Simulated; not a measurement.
**Bi2Te2Br2 slab: levels of theory**

Aim: for Bi2Te2Br2 slab, compare levels of theory; the runs are relaxing the atoms and single point.

Method: DFT PBE+D3(BJ), scalar-relativistic, plane waves, PAW, and further levels as typed in the inputs.

**1. Starting point**

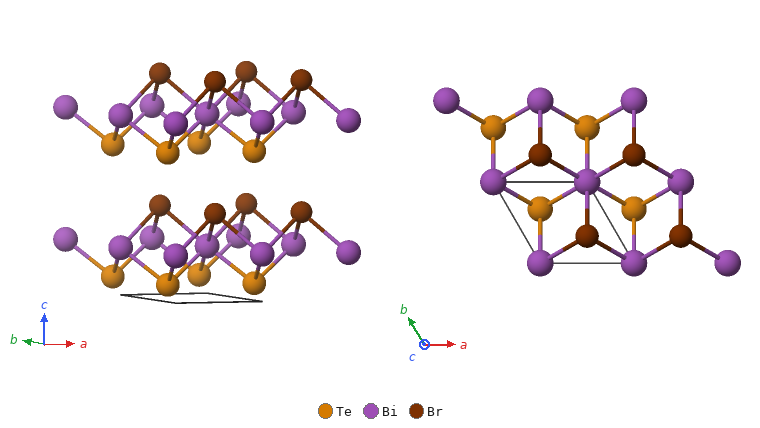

The starting structure, seen from the side (left, normal up) and from above (right) (tellurium orange, bismuth purple, bromine brown). 2×2×1 cells are drawn. Atoms on the faces are drawn again on the opposite ones.

As a file:

```
CELL_PARAMETERS angstrom
4.26600 0.00000 0.00000
-2.13300 3.69446 0.00000
0.00000 0.00000 26.08700
ATOMIC_POSITIONS crystal
Te 0.33333 0.66667 0.30667
Bi 0.00000 0.00000 0.37260
Br 0.66667 0.33333 0.44467
Te 0.33333 0.66667 0.55533
Bi 0.00000 0.00000 0.62127
Br 0.66667 0.33333 0.69333
```

**2. Relaxing the atoms: Bi2Te2Br2 slab, no spin**

Input file input.yaml:

```yaml
crystal:
  lattice:
    - [4.266, 0.0, 0.0]
    - [-2.133, 3.6944643725, 0.0]
    - [0.0, 0.0, 26.087]
  atoms:
    - { symbol: Te, position: [0.3333333333, 0.6666666667, 0.3066661556] }
    - { symbol: Bi, position: [0.0, 0.0, 0.372599379] }
    - { symbol: Br, position: [0.6666666667, 0.3333333333, 0.4446659256] }
    - { symbol: Te, position: [0.3333333333, 0.6666666667, 0.5553340744] }
    - { symbol: Bi, position: [0.0, 0.0, 0.6212672979] }
    - { symbol: Br, position: [0.6666666667, 0.3333333333, 0.6933338444] }
scf:
  occupations: { method: gaussian, width: 0.02 }
output:
  forces: true
  stress: false
  write_density: true
  write_potential: true
  elf: true
  volumetric_format: npy
kpoints:
  mp_grid: { grid: [12, 12, 1] }
efield:
  axis: 3
  dipole_correction: true
hamiltonian:
  xc: pbe
  dispersion: d3bj
relax:
  f_tol: 0.01
  max_steps: 120
```

Started as:

```bash
$ dft run input.yaml --threads 2 --pin off --max-ram 6144MiB --backend cpu --events-out ev --progress --plain --runs-dir out
```

Output, shortened:

```text
Warning: RAYON_NUM_THREADS=2 ignored (pool sized by the plan → 2); use --threads N
[...]
Pseudopotentials: kind: paw
Pseudopotential: Te, paw, valence charge 16, recommended cutoff 420 eV (normal), Te.paw
Pseudopotential: Bi, paw, valence charge 15, recommended cutoff 420 eV (normal), Bi.paw
Pseudopotential: Br, paw, valence charge 7, recommended cutoff 420 eV (normal), Br.paw
Functional definition: PBE
[...]
Crystal: 6 atoms, lattice volume = 411.146 Å³
Basis set: ecut = 420 eV, 8025 PW (Γ), exchange–correlation on 60×60×360 points (8 copies of the dense FFT grid, shifted against one another)
Bands: 46, of which v1, the nominal top of the filled ones, is band 38 counted from 1 (37 counted from 0)
Symmetry: 6 space group operations
Space group: P3m1 (ITA 156), of the structure as read, at distance tolerance 7.4e-5 Å
k-points: 19 of 144 (time reversal used)
[...]
SCF iter   1: F=—  HF=-44324.083928 eV  |F-HF|=—  |Δ(HF+E_count)|=         —  Δρ=1.67e-3  dr2=7.82e-2  ethr=1.77e-3  p=-0.175 e·Å  D=-7.69e-2 V/Å  ΔV_dip=2.01 eV  dr2_dipole=1.82e-2  V_vac-E_F(+/−)=6.25/4.24 eV  ⟨swp⟩=11.9  Hψ=4612  notcnv=0  defer=2
[...]
relax step   1: F+E_penalty+E_count = -44324.07493696 eV  Δ(F+E_penalty+E_count) = +0.000e0 eV  max|allowed force component| = 4.862e-1 eV/Å  Δτ_max = 0.0000 Å  (9 SCF iters, dr2 threshold 2.50e-6 eV, accepted)
[...]
relax step   3: F+E_penalty+E_count = -44324.09937298 eV  Δ(F+E_penalty+E_count) = -2.444e-2 eV  max|allowed force component| = 2.440e-2 eV/Å  Δτ_max = 0.0495 Å  (9 SCF iters, accepted)
[...]
WARN: The output density's exchange-correlation potential varies sharply where the density is thin. Do not read a vacuum level from v_tot or v_xc, or from such a field of the output density. On a cell that repeats whose density bears no net charge and no dipole along the vacuum's axis use [...]
SCF converged after 7 iterations
Free energy (F): -44324.099953 eV
[...]
E sigma→0 (E₀):  -44324.099953 eV
Fermi energy:    0.932073 eV
Dipole field:    D = -0.059425 V/Å  (p = -0.135021 e·Å, saw-weighted, corrected)
Work function:   Φ+ = 5.9616 eV   Φ− = 4.4114 eV
Levels:          The Fermi level and band energies are counted from a zero that moves with the ramp; work functions are not
[...]
--- Forces (eV/Å), atoms counted from 1 ---
  atom   1  Te    -0.00000000    -0.00000000     0.00161375
  atom   2  Bi    -0.00000000    -0.00000000    -0.00229458
  atom   3  Br     0.00000000     0.00000000    -0.00625809
  atom   4  Te    -0.00000000    -0.00000000     0.00862040
  atom   5  Bi     0.00000000    -0.00000000    -0.00331964
  atom   6  Br     0.00000000     0.00000000     0.00165228
[...]
--- Band table (eV; the first three rows and the last of 19) ---
[...]
--- Relaxed structure (4 steps of the walk, 3 accepted, 0 SCFs on fresh bases) ---
  F+E_penalty+E_count = -44324.09995263 eV   max|allowed force component| = 8.618e-3 eV/Å
  atoms:
    - { symbol: Te, position: [0.33333333333333326, 0.6666666666666665, 0.3044488753718214] }
    - { symbol: Bi, position: [-3.170583364599852e-20, -6.341166729199713e-20, 0.37235671377647483] }
    - { symbol: Br, position: [0.6666666666666665, 0.33333333333333326, 0.44270323080002183] }
    - { symbol: Te, position: [0.33333333333333326, 0.6666666666666665, 0.5559919889330251] }
    - { symbol: Bi, position: [3.4623874780458396e-19, 6.924774956091678e-19, 0.623917286670748] }
    - { symbol: Br, position: [0.6666666666666665, 0.33333333333333326, 0.694448581347909] }
```

It took 56 s on 2 threads of Intel Xeon Platinum 8259CL at 2.50GHz (Skylake/Cascade Lake), shared host; peak memory 0.84 GiB.

Step by step:

```
step  energy from step 1 (eV/cell)  largest force component (eV/Å)
   1                        0.0000                          0.4862
   2                        0.0090                          0.5294
   3                       -0.0244                          0.0244
   4                       -0.0250                          0.0086
```

Step 1 is the start. Step 2 was tried and not accepted.

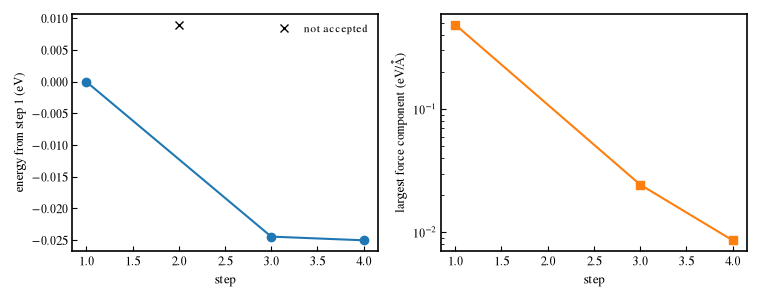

Energy and largest force along the relaxation.

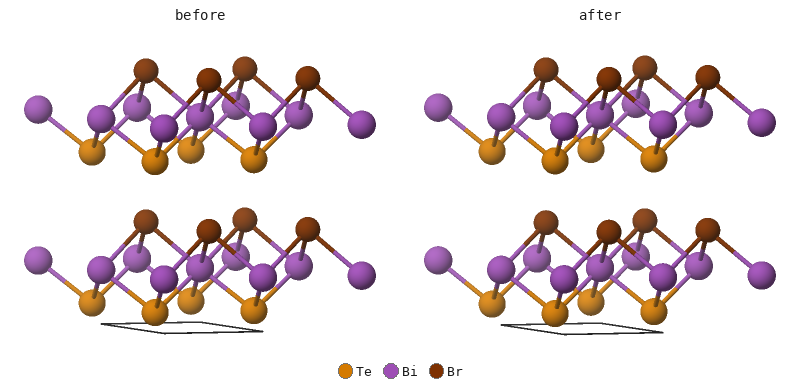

Before and after, at one scale. The change is too small to see at this scale.

The cell repeats along c, and a dipole correction in the vacuum removes the field between the copies.

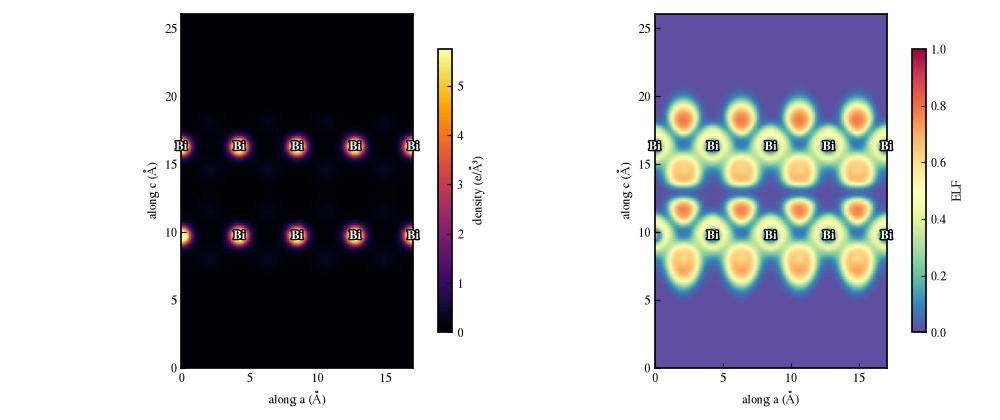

Density (left) and ELF (right) in a lattice plane of the grid's cell (edges 4.27 and 26.09 Å, at 0.000 of the third edge), which holds Bi. Only atoms in the plane are labelled; the density scale stops at 5.75 e/Å³. Both are smooth fields of the valence electrons: close to the nuclei they are not physical.

Maxima of ELF outside the ion cores: 0.90 in the shell around Br, 0.9 Å from Br; 0.82 beside Te, off the lines to its neighbours, 1.4 Å from Te; 0.68 on the Te–Bi line, 1.3 Å from Te.

**3. Single point: PBE with spin-orbit coupling**

It takes the final geometry of step 2.

Input file input.yaml:

```yaml
crystal:
  lattice:
    - [4.266, 0.0, 0.0]
    - [-2.133, 3.6944643725, 0.0]
    - [0.0, 0.0, 26.087]
  atoms:
    - { symbol: Te, position: [0.3333333333, 0.6666666667, 0.3044488754] }
    - { symbol: Bi, position: [0.0, 0.0, 0.3723567138] }
    - { symbol: Br, position: [0.6666666667, 0.3333333333, 0.4427032308] }
    - { symbol: Te, position: [0.3333333333, 0.6666666667, 0.5559919889] }
    - { symbol: Bi, position: [0.0, 0.0, 0.6239172867] }
    - { symbol: Br, position: [0.6666666667, 0.3333333333, 0.6944485813] }
scf:
  occupations: { method: gaussian, width: 0.02 }
output: {}
kpoints:
  mp_grid: { grid: [12, 12, 1] }
efield:
  axis: 3
  dipole_correction: true
hamiltonian:
  xc: pbe
  pseudopotentials: { kind: paw_fr }
magnetization:
  noncollinear: true
  spin_orbit: true
```

Started as:

```bash
$ dft run input.yaml --threads 2 --pin off --max-ram 6144MiB --backend cpu --events-out ev --progress --plain --runs-dir out
```

Output, shortened:

```text
Warning: RAYON_NUM_THREADS=2 ignored (pool sized by the plan → 2); use --threads N
[...]
Pseudopotentials: kind: paw_fr
Pseudopotential: Te, paw_fr, valence charge 16, recommended cutoff 420 eV (normal), Te.paw#standard-fr
Pseudopotential: Bi, paw_fr, valence charge 15, recommended cutoff 420 eV (normal), Bi.paw#standard-fr
Pseudopotential: Br, paw_fr, valence charge 7, recommended cutoff 420 eV (normal), Br.paw#standard-fr
[... 1 set-up line as earlier in the session ...]
[...]
non-collinear run that drives no moment, with spin-orbit: no starting moment large enough to seed its density (crystal.atoms[].spin), no starting occupations that ask for one, no magnetisation constraint and no magnetic field, so the semilocal B_xc is pinned to zero
Crystal: 6 atoms, lattice volume = 411.146 Å³
Basis set: ecut = 420 eV, 8025 PW (Γ)
Bands: 92, of which v1, the nominal top of the filled ones, is band 76 counted from 1 (75 counted from 0)
[...]
SCF converged after 11 iterations
Magnetization: |M| = 0.0000 μB,  M = (+0.0000, +0.0000, +0.0000) μB
Absolute magnetization: 0.0000 μB (∫|m|)
  site 0: m = (+0.0000, +0.0000, +0.0000) μB, |m| = 0.0000 μB  (R = 1.25 Å)
  site 1: m = (+0.0000, +0.0000, +0.0000) μB, |m| = 0.0000 μB  (R = 1.25 Å)
  site 2: m = (+0.0000, +0.0000, +0.0000) μB, |m| = 0.0000 μB  (R = 1.27 Å)
  site 3: m = (+0.0000, +0.0000, +0.0000) μB, |m| = 0.0000 μB  (R = 1.25 Å)
  site 4: m = (+0.0000, +0.0000, +0.0000) μB, |m| = 0.0000 μB  (R = 1.25 Å)
  site 5: m = (+0.0000, +0.0000, +0.0000) μB, |m| = 0.0000 μB  (R = 1.27 Å)
Free energy (F): -44411.773542 eV
[...]
E sigma→0 (E₀):  -44411.773542 eV
Fermi energy:    0.691010 eV
Dipole field:    D = -0.066299 V/Å  (p = -0.150642 e·Å, saw-weighted, corrected)
Work function:   Φ+ = 6.2714 eV   Φ− = 4.5419 eV
Levels:          The Fermi level and band energies are counted from a zero that moves with the ramp; work functions are not
[...]
--- Band table (eV; the first three rows and the last of 19) ---
[...]
```

Wall time 2.2 min (2 threads of Intel Xeon Platinum 8259CL at 2.50GHz (Skylake/Cascade Lake), shared host); peak memory 2.3 GiB.

**4. Single point: LDA, no spin**

It takes the final geometry of step 2.

input.yaml: that of step 3 with these lines changed.

```diff
@@ -21,6 +21,2 @@
 hamiltonian:
-  xc: pbe
-  pseudopotentials: { kind: paw_fr }
-magnetization:
-  noncollinear: true
-  spin_orbit: true
+  xc: lda
```

Started as:

```bash
$ dft run input.yaml --threads 2 --pin off --max-ram 6144MiB --backend cpu --events-out ev --progress --plain --runs-dir out
```

Output, shortened:

```text
Warning: RAYON_NUM_THREADS=2 ignored (pool sized by the plan → 2); use --threads N
[...]
[... 4 set-up lines as earlier in the session ...]
Functional definition: SPW92
[...]
Crystal: 6 atoms, lattice volume = 411.146 Å³
Basis set: ecut = 420 eV, 8025 PW (Γ)
Bands: 44, of which v1, the nominal top of the filled ones, is band 38 counted from 1 (37 counted from 0)
[... 2 set-up lines as earlier in the session ...]
k-points: 19 of 144 (time reversal used)
[...]
SCF iter   1: F=—  HF=-43216.277854 eV  |F-HF|=—  |Δ(HF+E_count)|=         —  Δρ=3.08e-3  dr2=9.68e-2  ethr=1.77e-3  p=-0.158 e·Å  D=-6.94e-2 V/Å  ΔV_dip=1.81 eV  dr2_dipole=2.23e-2  V_vac-E_F(+/−)=6.52/4.71 eV  ⟨swp⟩=12.8  Hψ=4354  notcnv=0
[...]
SCF iter   9: F=-43216.260927 eV  HF=-43216.260927 eV  |F-HF|=7.08e-9  |Δ(HF+E_count)|=   1.26e-7  Δρ=1.66e-6  dr2=1.66e-8  ethr=1.32e-10  p=-0.134 e·Å  D=-5.91e-2 V/Å  ΔV_dip=1.54 eV  dr2_dipole=3.60e-10  V_vac-E_F(+/−)=6.25/4.71 eV  ⟨swp⟩=9.6  Hψ=2391  notcnv=0
[...]
SCF converged after 9 iterations
Free energy (F): -43216.260927 eV
[...]
E sigma→0 (E₀):  -43216.260927 eV
Fermi energy:    0.597963 eV
Dipole field:    D = -0.059074 V/Å  (p = -0.134224 e·Å, saw-weighted, corrected)
Work function:   Φ+ = 6.2502 eV   Φ− = 4.7091 eV
Levels:          The Fermi level and band energies are counted from a zero that moves with the ramp; work functions are not
[...]
--- Band table (eV; the first three rows and the last of 19) ---
[...]
```

Wall time 17 s (2 threads of Intel Xeon Platinum 8259CL at 2.50GHz (Skylake/Cascade Lake), shared host); peak memory 0.73 GiB.

**5. Single point: r2SCAN**

It takes the final geometry of step 2.

input.yaml: that of step 4 with these lines changed.

```diff
@@ -14,3 +14,7 @@
   occupations: { method: gaussian, width: 0.02 }
-output: {}
+output:
+  write_density: true
+  write_potential: true
+  elf: true
+  volumetric_format: npy
 kpoints:
@@ -21,2 +25,2 @@
 hamiltonian:
-  xc: lda
+  xc: r2scan
```

Started as:

```bash
$ dft run input.yaml --threads 2 --pin off --max-ram 6144MiB --backend cpu --events-out ev --progress --plain --runs-dir out
```

Output, shortened:

```text
Warning: RAYON_NUM_THREADS=2 ignored (pool sized by the plan → 2); use --threads N
[...]
[... 1 set-up line as earlier in the session ...]
Pseudopotential: Te, paw, valence charge 16, recommended cutoff 500 eV (meta_gga), Te.paw
Pseudopotential: Bi, paw, valence charge 15, recommended cutoff 500 eV (meta_gga), Bi.paw
Pseudopotential: Br, paw, valence charge 7, recommended cutoff 500 eV (meta_gga), Br.paw
Functional definition: r2SCAN
[...]
Crystal: 6 atoms, lattice volume = 411.146 Å³
Basis set: ecut = 500 eV, 10445 PW (Γ), exchange–correlation on 128×128×768 points (64 copies of the dense FFT grid, shifted against one another)
Bands: 46, of which v1, the nominal top of the filled ones, is band 38 counted from 1 (37 counted from 0)
[... 2 set-up lines as earlier in the session ...]
k-points: 19 of 144 (time reversal used)
[...]
SCF iter   1: F=—  HF=-44400.682969 eV  |F-HF|=—  |Δ(HF+E_count)|=         —  Δρ=2.82e-3  dr2=1.19e-1  dr2_τ=1.16e-2  ethr=1.77e-3  p=-0.158 e·Å  D=-6.94e-2 V/Å  ΔV_dip=1.81 eV  dr2_dipole=9.03e-3  V_vac-E_F(+/−)=6.21/4.40 eV  ⟨swp⟩=12.5  Hψ=4728  notcnv=0  defer=3
[...]
SCF iter   9: F=-44400.692778 eV  HF=-44400.692778 eV  |F-HF|=5.62e-8  |Δ(HF+E_count)|=   6.79e-7  Δρ=2.15e-6  dr2=2.86e-8  dr2_τ=1.07e-9  ethr=1.32e-10  p=-0.144 e·Å  D=-6.33e-2 V/Å  ΔV_dip=1.65 eV  dr2_dipole=3.59e-10  V_vac-E_F(+/−)=6.11/4.46 eV  ⟨swp⟩=12.6  Hψ=3346  notcnv=0
[...]
WARN: The output density's exchange-correlation potential varies sharply where the density is thin. Do not read a vacuum level from v_tot or v_xc, or from such a field of the output density. On a cell that repeats whose density bears no net charge and no dipole along the vacuum's axis use [...]
SCF converged after 9 iterations
Free energy (F): -44400.692778 eV
[...]
E sigma→0 (E₀):  -44400.692778 eV
Fermi energy:    0.847775 eV
Dipole field:    D = -0.063268 V/Å  (p = -0.143754 e·Å, saw-weighted, corrected)
Work function:   Φ+ = 6.1111 eV   Φ− = 4.4606 eV
Levels:          The Fermi level and band energies are counted from a zero that moves with the ramp; work functions are not
[...]
--- Band table (eV; the first three rows and the last of 19) ---
[...]
```

Run time: 42 s. Hardware: 2 threads of Intel Xeon Platinum 8259CL at 2.50GHz (Skylake/Cascade Lake), shared host; peak memory 1.5 GiB.

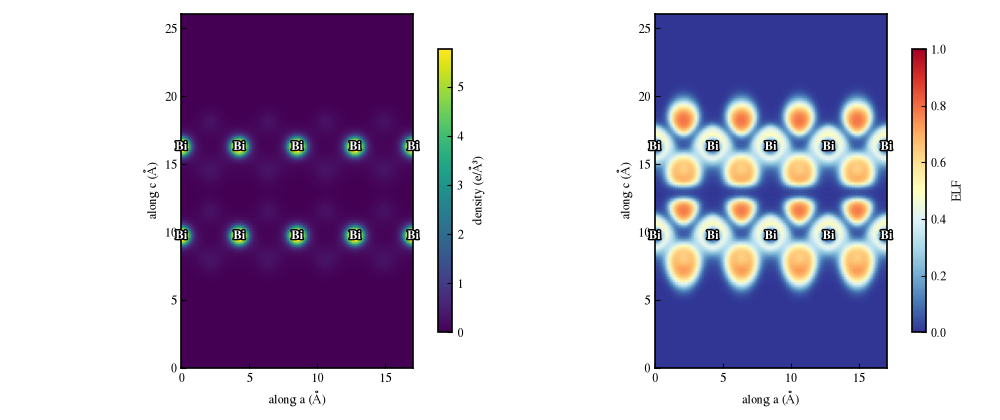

Density (left) and ELF (right) in a lattice plane of the grid's cell (edges 4.27 and 26.09 Å, at 0.000 of the third edge), which holds Bi. Only atoms in the plane are labelled; the density scale stops at 5.77 e/Å³. Both are smooth fields of the valence electrons: close to the nuclei they are not physical.

Maxima of ELF outside the ion cores: 0.90 in the shell around Br, 0.9 Å from Br; 0.82 beside Te, off the lines to its neighbours, 1.4 Å from Te; 0.70 on the Te–Bi line, 1.3 Å from Te.

**6. Results**

```
step                         level  energy (eV)  gap on the mesh (eV)     time
   2                    PBE+D3(BJ)   -44324.100                  1.03     56 s
   3  PBE with spin-orbit coupling   -44411.774                  0.20  2.2 min
   4                           LDA   -43216.261                  0.94     17 s
   5                        r2SCAN   -44400.693                  1.26     42 s
```

Totals of different systems or levels have different zeros; only balanced differences at one level mean anything.

In words: The gap on the mesh runs from 0.20 eV with PBE with spin-orbit coupling to 1.26 eV with r2SCAN.
